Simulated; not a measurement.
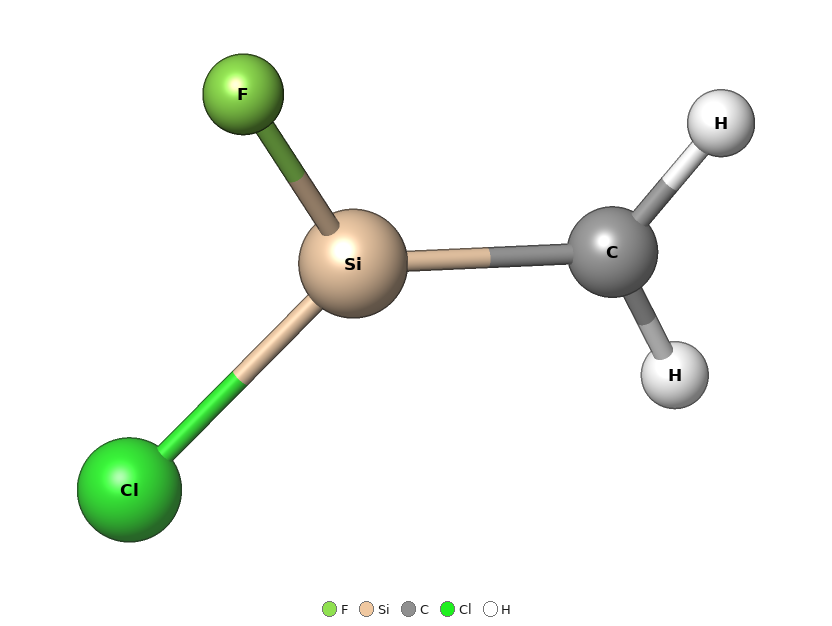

The picture shows a molecular structure as a ball-and-stick model. Every bond is drawn as one stick, whatever its order.

The geometry was computed by an optimisation with PBE0-D4/def2-TZVP. No frequency run is at hand to confirm it as a minimum.

Count the atoms of each element.

Answer. CH2ClFSi, 6 atoms: 1 carbon, 2 hydrogen, 1 chlorine, 1 fluorine and 1 silicon.

What is the point group of this geometry?

Answer. Cs.

More results for the same structure follow; atom numbers are the same in all pictures, views and colours differ.

Charges

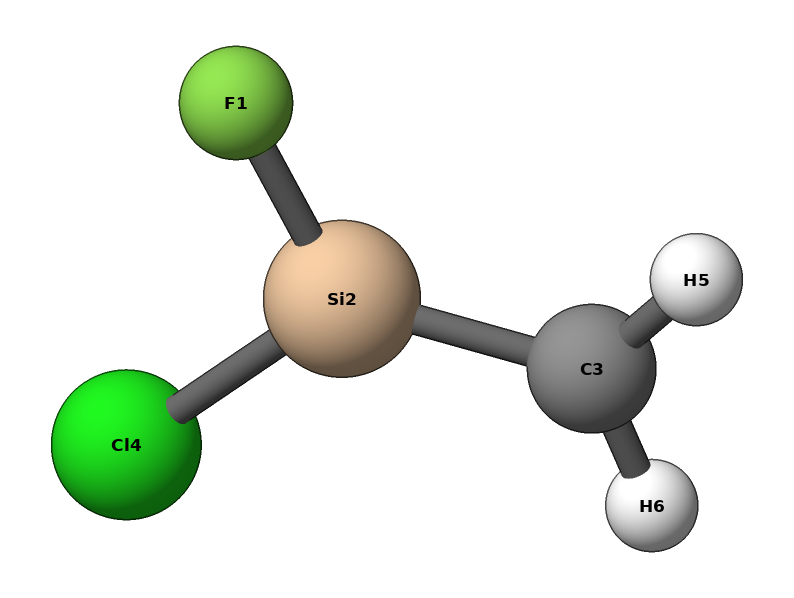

The questions are on Mulliken charges. No frequency run is at hand to confirm it as a minimum. Properties computed with RKS PBE0-D4/def2-TZVP.

Which atom carries the highest charge (most positive or least negative)?

Answer. Si2 (0.64 e).

And the lowest?

Answer. C3 (−0.53 e).

Give the Mulliken charges atom by atom.

| atom | value (e) |
| --- | --- |
| F1 | −0.27 |
| Si2 | 0.64 |
| C3 | −0.53 |
| Cl4 | −0.15 |
| H5 | 0.16 |
| H6 | 0.16 |

Dipole moment

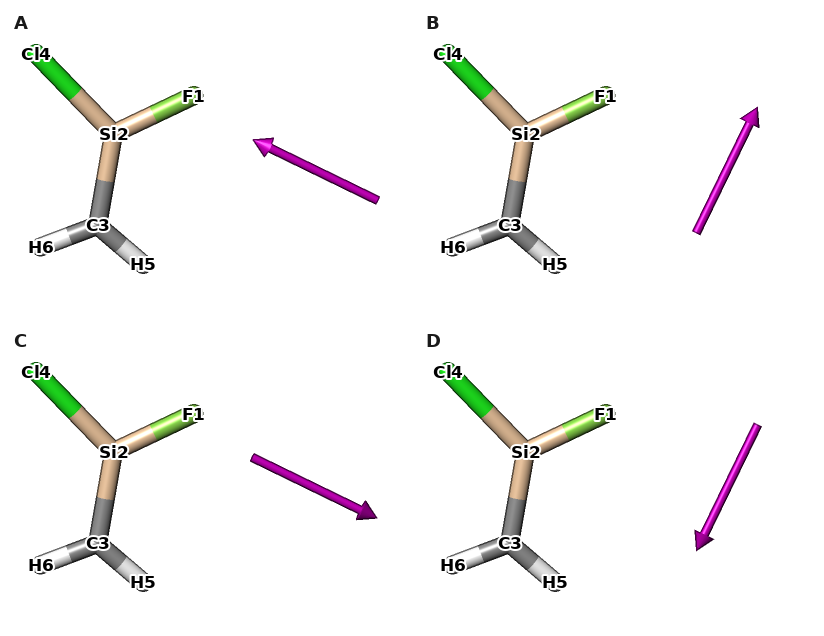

The same molecule four times, each with an arrow. No frequency run is at hand to confirm it as a minimum. Method: RKS PBE0-D4/def2-TZVP.

Which arrow points along the dipole moment, from the negative to the positive end?

Answer. A. The dipole moment is 0.46 D; it points from the side of H5 to the side of Cl4 (the outermost atoms at the two ends).

Electronic properties

No frequency run is at hand to confirm it as a minimum. Method: RKS PBE0-D4/def2-TZVPP.

What does the calculation give?

- HOMO energy (Kohn–Sham orbital): −6.71 eV
- LUMO energy (Kohn–Sham orbital): −0.84 eV
- HOMO–LUMO gap: 5.88 eV

Mulliken values depend strongly on the basis set and can even reverse the polarity of a bond.

Wall times with 6 atoms in the input: PBE0-D4/def2-TZVPP, 1.9 s; PBE0-D4/def2-TZVP, 18 s. They ran on 2 threads of Arm Neoverse V2. Launch command: `dft run in.yaml --threads 2 --pin off --events-out ev --progress --plain --max-ram 4352MiB`. The times give a sense of scale, and aren't a controlled comparison. The hosts were shared, so the times are rough. The program was a development build.
